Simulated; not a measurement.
# Relaxing MgF2(100) slab (72 atoms), part 2 of 2

How does MgF2(100) slab (72 atoms) relax, and what do bonds, charges and levels look like afterwards?

Kohn-Sham DFT, PBE, PAW (set soft_2), plane waves.

The cell: 24 Mg and 48 F. Only the Γ point is sampled, in a cell whose shortest periodic width is 9 Å.

So far. Step 3 (Relaxation): The relaxation changed the energy by -67.5 meV/atom, and atoms moved by 0.20 Å r.m.s., 0.50 Å at most.

**5. Single point at the relaxed geometry**

One more single point at the end of the walk gives the fuller output and checks the residual forces.

The input, input.yaml:

```yaml
crystal:
  lattice:
    - [9.156, 0.0, 0.0]
    - [0.0, 9.242, 0.0]
    - [0.0, 0.0, 18.75217]
  atoms:
    - { symbol: Mg, position: [0.00838, 0.49837, 0.31221] }
    - { symbol: Mg, position: [0.16645, 0.24913, 0.43895] }
    - { symbol: F, position: [0.00612, 0.34844, 0.38659] }
    - { symbol: F, position: [0.00301, 0.15351, 0.4904] }
    [... 62 atom lines left out ...]
    - { symbol: Mg, position: [0.66953, 0.00431, 0.56766] }
    - { symbol: Mg, position: [0.83546, 0.74558, 0.69536] }
    - { symbol: F, position: [0.66865, 0.86426, 0.6497] }
    - { symbol: F, position: [0.66892, 0.681, 0.74812] }
    - { symbol: F, position: [0.8349, 0.60421, 0.61611] }
    - { symbol: F, position: [0.83482, 0.89808, 0.52119] }
kpoints:
  mp_grid: { grid: [1, 1, 1] }
hamiltonian:
  xc: pbe
scf:
  occupations: { method: fixed }
output:
  forces: true
  populations: true
  dos:
    method: { smearing: { sigma: 0.1 } }
    de: 0.1
    projected: { site_lists: { F: [F], Mg: [Mg] } }
  eigenvalues: true
  write_density: true
  write_potential: true
  volumetric_format: npy
  elf: true
```

On the command line:

```sh
$ dft run input.yaml --threads 4 --pin off --max-ram 8192MiB --backend cpu --events-out ev --progress --plain --runs-dir out
```

Numbers of over 12 decimals in the logs are rounded to 6 here.

Output:

```text
[...]
Crystal: 72 atoms, lattice volume = 1586.804 Å³
Basis set: ecut = 420 eV, 31075 PW (Γ), exchange–correlation on 128×128×256 points (8 copies of the dense FFT grid, shifted against one another)
Bands: 360, of which v1, the nominal top of the filled ones, is band 288 counted from 1 (287 counted from 0)
Symmetry: 1 space group operations
[...]
k-points: 1
[...]
SCF iter   1: F=—  HF=-85083.402374 eV  |F-HF|=—  |Δ(HF+E_count)|=         —  Δρ=1.20e-3  dr2=2.47e-2  ethr=1.77e-3  ⟨swp⟩=5.0  Hψ=1175  notcnv=0  defer=70
[...]
SCF iter   7: F=-85083.434868 eV  HF=-85083.434868 eV  |F-HF|=1.88e-7  |Δ(HF+E_count)|=   2.38e-6  Δρ=2.49e-6  dr2=5.32e-8  ethr=1.74e-11  ⟨swp⟩=24.0  Hψ=3610  notcnv=0
SCF 1 converged in 7 iterations: F = -85083.434868 eV  dr2 = 5.32e-8
[...]
WARN: The output density's exchange-correlation potential varies sharply where the density is thin. Do not read a vacuum level from v_tot or v_xc, or from such a field of the output density. On a cell that repeats whose density bears no net charge and no dipole along the vacuum's axis use v_es (v_loc + v_h of the components); [...]
SCF converged after 7 iterations
Free energy (F): -85083.434868 eV
[...]
Internal energy: -85083.434868 eV  (E = F + TS)
E sigma→0 (E₀):  -85083.434868 eV
Fermi energy:    -1.891228 eV
[...]
--- Forces (eV/Å), atoms counted from 1 ---
  atom   1  Mg    -1.81587963    -1.00981653    -0.44357024
  atom   2  Mg    -0.00013167    -0.00151980    -0.00783158
  atom   3  F     -0.13877402    -0.12673620     0.72757233
  atom   4  F      0.00038373    -0.00209410     0.00538016
  atom   5  F     -0.48014963     1.25472233     0.95521646
  atom   6  F      0.95191920     0.97251013    -0.06478944
  atom   7  Mg    -0.00047095     0.00092691    -0.01113203
  atom   8  Mg    -0.00022995     0.00084690    -0.00908822
  atom   9  F     -0.00007429    -0.00019054     0.00866680
  atom  10  F      0.00008012    -0.00145921     0.00324136
  atom  11  F     -0.00077659     0.00245405     0.00679957
  atom  12  F     -0.00000065     0.00278397     0.00699452
  atom  13  Mg    -0.40459338    -1.45495112    -0.32058335
  atom  14  Mg     0.00020315     0.00038151    -0.00776744
[...]
atom  71  F      0.00047276     0.00374297     0.00641280
  atom  72  F     -0.00100823     0.00121285     0.00497760
  max |Σ_I F_I| component: 9.82e-5 eV/Å
--- Band table (eV) ---
[...]
--- Löwdin populations: 72 sites ---
  site symbol       q [e]
     0     Mg      8.3165
     1     Mg      8.3451
     2      F      7.7800
[...]
71      F      7.7789
  spilling = 0.004435 (of n_electrons = 576.000000)
```

Run time: 22 s. Hardware: 4 threads of Arm Neoverse V1, shared host; peak memory 1.8 GiB; 84 s of CPU time.

The program notes that the exchange-correlation potential is rough where the density is thin.

Read from the output:

| Item | Value |
| --- | --- |
| free energy | -85083.4349 eV |
| free energy per atom | -1181.7144 eV/atom |
| SCF cycles | 7 |
| r.m.s. force component | 0.6513 eV/Å |
| longest force | 5.501 eV/Å |
| Fermi energy | -1.891 eV |
| gap (highest filled to lowest empty level) | 4.873 eV |
| potential in mid-vacuum, over the Fermi level | 8.043 eV |
| potential 4.5 Å over the upper face | 8.039 eV |
| potential 4.5 Å under the lower face | 8.047 eV |
| spilling of the projection | 0.004435 |

Neighbours are counted within 2.58 Å (F-Mg), the cutoffs taken from the relaxation.

Length of the force by element and coordination:

```tsv
element	coordination	atoms	mean length of the force (eV/Å)	spread	least	most
F	all	48	0.475	0.822	0.0023	4.14
F	2	12	0.747	0.894	0.0023	2.89
F	3	36	0.384	0.775	0.005	4.14
Mg	all	24	0.620	1.28	0.0075	5.50
Mg	5	12	1.23	1.59	0.0081	5.50
Mg	6	12	0.0099	0.002	0.0075	0.0139
```

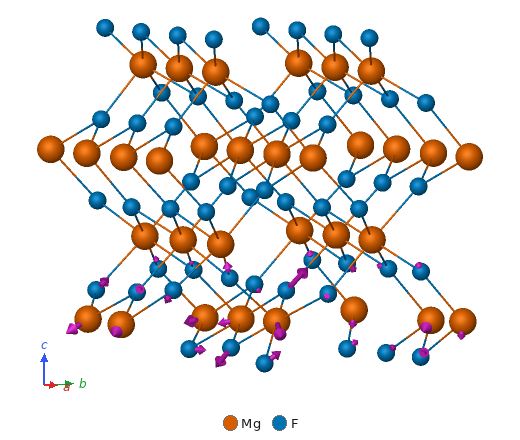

Forces as arrows; the longest in the cell is 5.50 eV/Å. Some periodic images of atoms are drawn too.

Löwdin charges by element and coordination (they lack the spilled electrons, 0.035 e an atom on average):

```tsv
element	coordination	atoms	mean charge (e)	spread	least	most
F	all	48	-0.783	0.005	-0.797	-0.777
F	2	12	-0.790	0.005	-0.797	-0.780
F	3	36	-0.780	0.0019	-0.788	-0.777
Mg	all	24	1.67	0.016	1.65	1.69
Mg	5	12	1.69	0.0022	1.68	1.69
Mg	6	12	1.66	7.0e-4	1.65	1.66
```

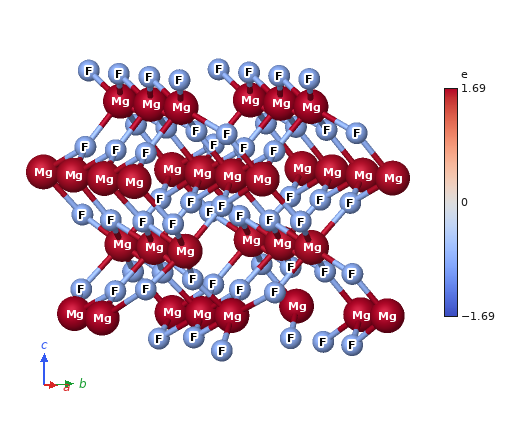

Atoms coloured by Löwdin charge. Some periodic images of atoms are drawn too.

Density of states as counts of states in windows of 1 eV (from the Fermi level), total and the larger projections:

```tsv
from (eV)	to (eV)	total	F p
-10	-6	0.0	0.0
-6	-5	18.4	16.9
-5	-4	49.6	47.2
-4	-3	82.0	80.3
-3	-2	79.8	78.8
-2	-1	47.4	46.7
-1	0	9.4	9.3
0	1	1.5	1.4
1	4	0.0	0.0
4	5	1.8	0.0
```

With fixed occupations the program's Fermi level is the highest filled level; weight inside the gap is the broadening of levels at its edges.

Between -26 and -10 eV lie 96 more states.

The stored curve holds about 384 of the 576 electrons; the rest, give or take the few that broadening carries across the Fermi level, lie in deeper levels below its range.

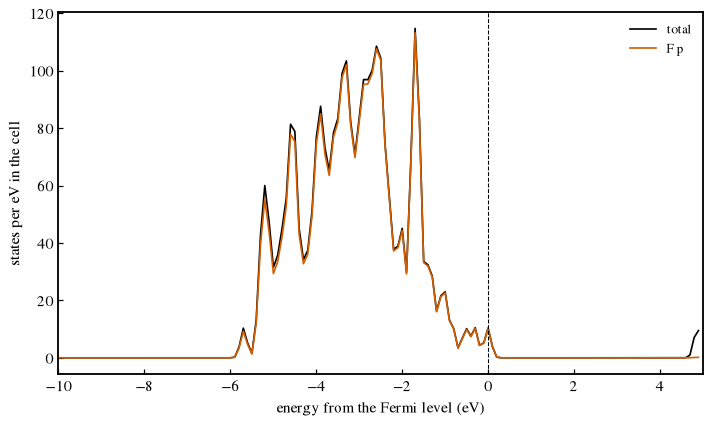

Total and projected density of states, with the broadening of the input.

The levels nearest the highest filled one (over half full), pooled over k-points and spins:

```tsv
level less the highest filled one (eV)	occupation
-1.02	2
-1.00	2
-0.821	2
-0.522	2
-0.300	2
0	2
4.87	0
5.32	0
6.43	0
6.57	0
6.90	0
7.08	0
```

Planar average of the electrostatic potential energy along the normal, with the Fermi level as zero, after a running mean with a triangular window 4 Å wide at its base:

```tsv
height (Å)	potential energy (eV)
0.0	8.04
0.7	8.05
1.5	8.06
2.2	8.06
2.9	7.85
3.7	6.83
4.4	4.61
5.3	1.22
6.0	-0.82
6.7	-1.65
7.5	-1.79
8.2	-1.80
8.9	-1.71
9.7	-1.72
10.4	-1.71
11.1	-1.66
11.9	-1.59
12.6	-1.25
13.3	-0.02
14.2	2.93
14.9	5.66
15.7	7.32
16.4	7.94
17.1	8.02
17.9	8.03
18.6	8.04
```

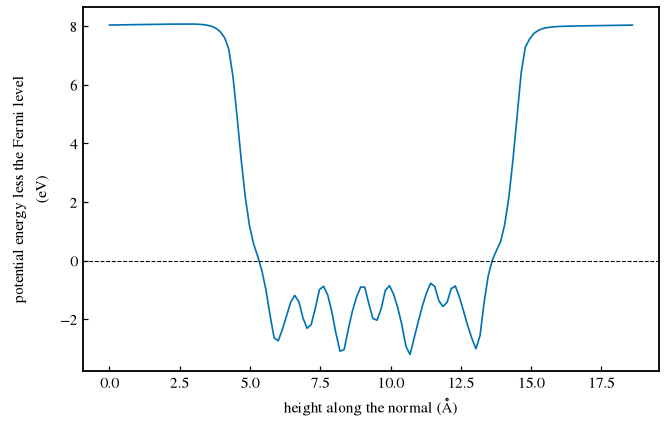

Planar average of the electrostatic potential energy; the dashed line is the Fermi level.

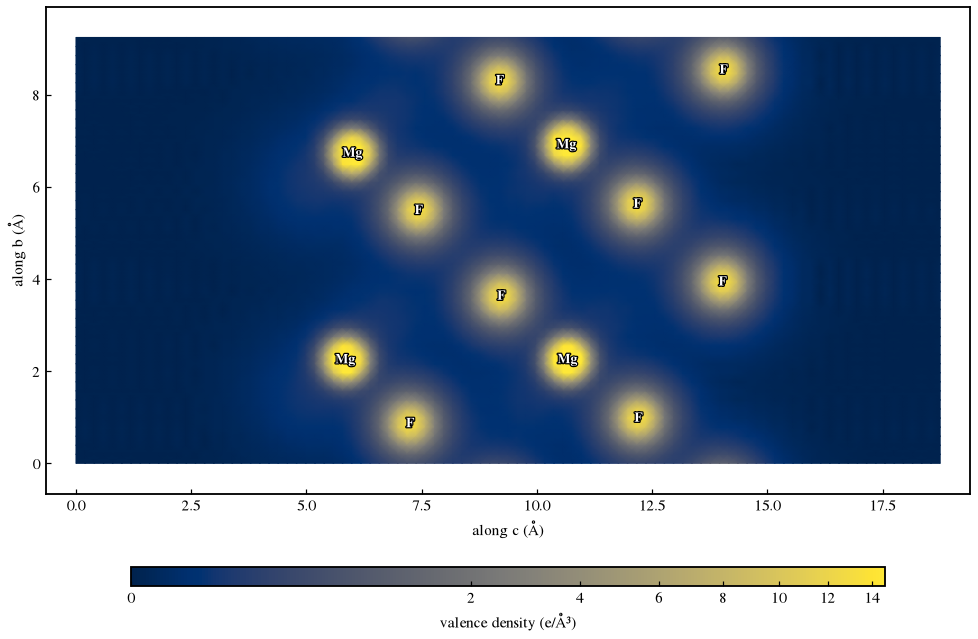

Valence density in the cb plane at fractional x = 0.002, with atoms of Mg and F within 0.2 Å of it. It is the smooth field of the valence electrons, not physical close to the nuclei. The map starts off the cell's origin, so that atoms lie inside it. The colour scale is stretched toward low values.

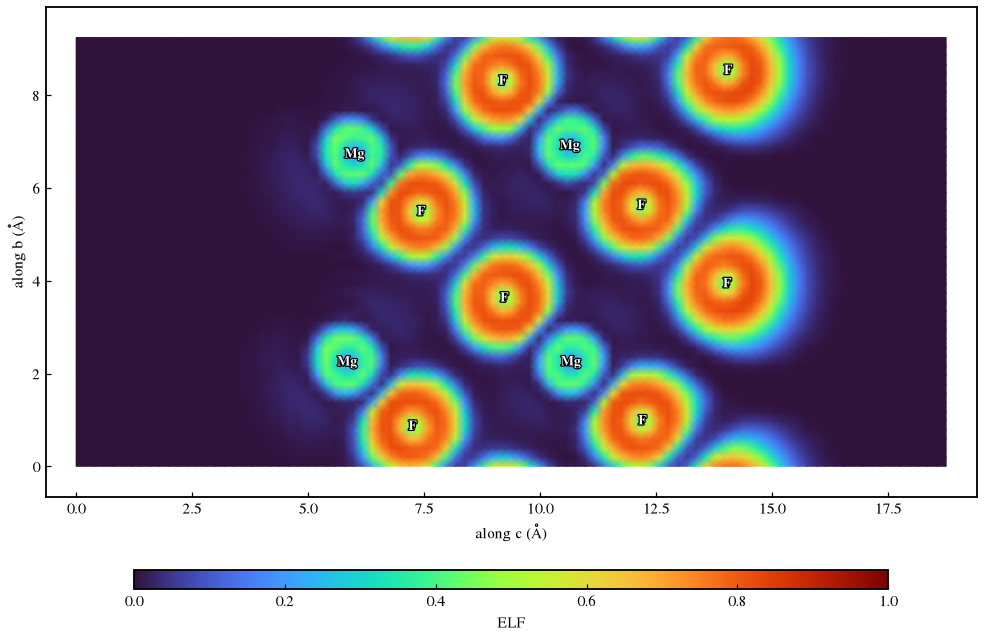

ELF in the cb plane at fractional x = 0.002, with atoms of Mg and F within 0.2 Å of it. It is the smooth field of the valence electrons, not physical close to the nuclei. The map starts off the cell's origin, so that atoms lie inside it.

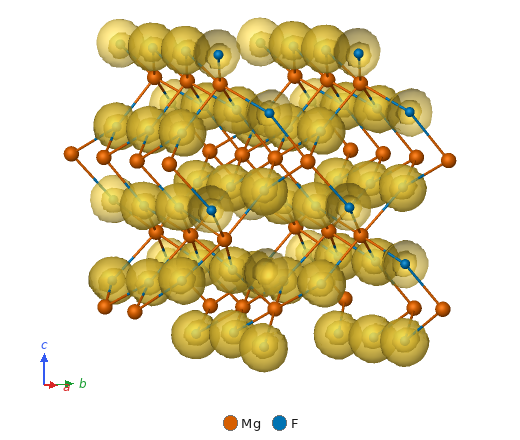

Surface of ELF = 0.76.

Mean Löwdin charges: F -0.78, Mg +1.67 e (they miss 0.44 % of the electrons, so they add up to more than the cell's charge). The potential stands 8.04 eV above the highest filled level over the upper face and 8.05 eV under the lower one, a reading of the ionisation potential at this level on the run's k-points.

Local excerpt of 15 atoms (numbers count through the whole input) about Mg25, picked at random; x, y, z are measured from there.

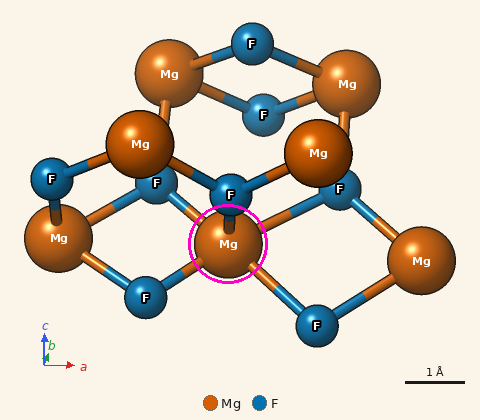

The atoms of the table, within 3.7 Å (arrows a, b, c point along x, y, z); some may hide others; the central atom is ringed.

```tsv
atom	x	y	z	distance (Å)	bonds	Löwdin charge (e)	Fx	Fy	Fz (eV/Å)
Mg25	0.00	0.00	0.00	0.00	5	1.69	5.15	-1.39	-1.34
F53	-1.33	0.76	0.81	1.73	3	-0.79	-1.94	2.95	2.16
F18	-1.30	-0.90	-0.77	1.76	2	-0.80	-2.04	-0.79	-1.88
F27	0.17	-1.46	1.24	1.93	3	-0.78	0.32	-0.36	1.23
F65	1.79	0.90	0.83	2.17	3	-0.78	-0.45	0.08	-0.16
F30	1.65	-0.94	-1.11	2.20	2	-0.78	0.17	1.31	0.96
Mg13	-2.90	-0.04	-0.04	2.90	5	1.69	-0.40	-1.45	-0.32
Mg1	3.31	-0.07	-0.11	3.32	5	1.68	-1.82	-1.01	-0.44
F64	0.20	1.28	3.20	3.45	3	-0.78	0.00	0.00	0.01
Mg50	-1.31	2.24	2.36	3.51	6	1.66	0.00	0.00	-0.01
Mg14	-1.31	-2.33	2.28	3.51	6	1.65	0.00	0.00	-0.01
F15	-2.89	-1.45	1.36	3.51	3	-0.78	0.08	-0.13	0.32
F63	0.22	3.26	1.45	3.57	3	-0.78	-0.19	-0.57	0.20
Mg26	1.73	-2.28	2.26	3.65	6	1.66	0.00	0.00	-0.01
Mg62	1.73	2.23	2.33	3.66	6	1.66	0.00	0.00	-0.01
```

The column of bonds counts only the pairs F-Mg within 2.58 Å; other neighbours, such as metal atoms beside each other in a compound, aren't counted, and periodic images can show an atom twice.

**6. What came out**

```
energy change in the relaxation                  : -67.54 meV/atom
r.m.s. displacement                              : 0.198 Å
largest displacement                             : 0.496 Å
free energy per atom                             : -1181.7144 eV/atom
r.m.s. force component                           : 0.6513 eV/Å
gap (highest filled to lowest empty level) : 4.873 eV
potential in mid-vacuum, over the Fermi level    : 8.043 eV
wall time of the 3 DFT runs                      : 90 s
```

In words: Relaxation lowers the energy by 67.5 meV/atom and moves atoms by 0.20 Å r.m.s.; the r.m.s. force component goes from 1.0 to 0.65 eV/Å, held atoms included, and the gap from 4.90 to 4.87 eV. By the final cutoffs no bond was broken or made. First to last step the energy falls by 4.863 eV; the largest move, 0.50 Å, is that of F70. The F-Mg bonds go from 1.992 Å (spread 0.102) to 2.001 Å (spread 0.068). With the cutoffs above, 75 % of F atoms have 3 and 50 % of Mg atoms have 5 and as many 6 bonded neighbours. Between filled and empty levels lie 4.87 eV at Γ alone; the mesh holds the band edges only if they fold onto it, so the gap at this level can be narrower or closed, and states at the surface or the caps may set it. The potential stands 8.04 eV above the highest filled level over the upper face and 8.05 eV under the lower one, a reading of the ionisation potential at this level on the run's k-points.

What to keep in mind: 24 atoms were held in place, and force statistics include the forces on them.

[Logs are printed without paths, hosts, clocks, repeated set-up lines and the standing remarks that a program may print on its own settings, such as how far it seeks lower states.]

[Hosts, paths, dates, database ids (printed as entryN), source tags and the programs' standing remarks are cut or masked in the printed files.]
